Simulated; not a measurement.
CmP (slab)

```xyz
6
Lattice="4.5435 0.0000 0.0000 -2.2718 3.9348 0.0000 0.0000 0.0000 23.3470" Properties=species:S:1:pos:R:3 pbc="T T T"
Cm    0.0000    2.6232    7.5000
P     2.2718    1.3116    8.4273
Cm    2.2718    1.3116   11.2098
P     0.0000    0.0000   12.1372
Cm    0.0000    0.0000   14.9197
P     0.0000    2.6232   15.8470
```

Built by placing these elements on a known structure type; not relaxed (largest force 0.7 eV/Å); the SCF solution may not be the lowest one; Hubbard U of 4 eV on Cm f only; spin-polarised.

Computed with DFT PBE+U, scalar-relativistic, plane waves, PAW.

The density is the valence pseudo-density of a PAW calculation; it isn't the true density close to the nuclei.

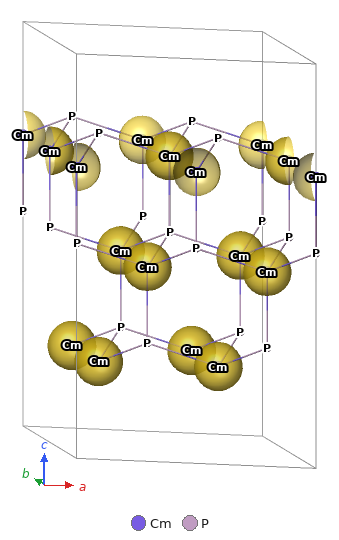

Figure 1. Isosurface of the magnetisation density (up minus down) at +0.5 e/Å³ (yellow), seen slightly off an axis. Sticks mark near contacts.

Where is the spin, and how is it ordered?

The largest spin moments sit on Cm: +6.8 μB (×3) in one cell of 6 atoms, with smaller moments on P (up to −0.42 μB): parallel moments (a ferromagnetic arrangement) in this solution. The cell of the calculation (6 atoms) carries 21.0 μB of net spin moment.

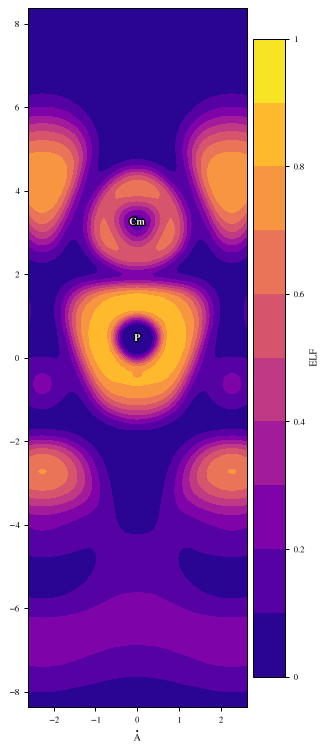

Figure 2. Electron localisation function on the (010) plane of the calculation cell, a cut from vacuum to vacuum.

Describe what can be read from this map.

The section cuts through P and Cm sites. Cm–P (2.78 Å): the ELF peaks at about 0.85 in the valence shell of P, 0.8 Å from its nucleus, and drops to about 0.20 between the two atoms. The features right at Cm lie inside the PAW spheres, where the map follows smoothed inner orbitals and isn't to be read closely.

Cost: the PBE+U single point behind this (6 atoms in its input) took 13 s (wall time) on 4 threads of Intel Xeon 6975P-C (Granite Rapids), with a peak memory of 1 GiB. Launch command: `dft run input.yaml --threads 4 --pin off --max-ram 10240MiB --backend cpu --events-out ev --progress --plain --runs-dir out`. The host was shared, so the time is rough. The program was a development build.
